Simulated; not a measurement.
# AsP: electron bands

A single layer of AsP with a hexagonal cell, 1.3 Å from its lowest to its highest nuclei, a = 3.401 Å in the plane. These bands were computed with PBEsol (a plane-wave cutoff of 420 eV and 6 × 6 × 1 k-points). Dots are the computed points. Zero is the top of the valence band.

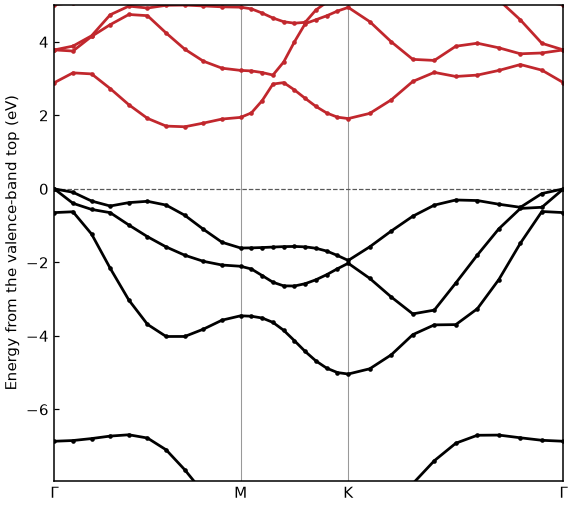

## Read from the plot

1. Where on the path does the valence band peak?
2. Where does the lowest empty state lie?
3. Is the gap on this path direct, and how large is it?

## Answers

1. At Γ.
2. Between M and Γ (about 30 % of the way from M).
3. Indirect, 1.69 eV; the smallest vertical gap is 2.15 eV.

Gaps from PBEsol tend to fall short of measured ones, often by a third or more. Spin–orbit coupling isn't included.

The run (SCF and bands, PBEsol, AsP, 2 atoms, k-mesh 6×6×1, cutoff 420 eV) took 2.2 s on 4 threads of Arm Neoverse V1, shared host.
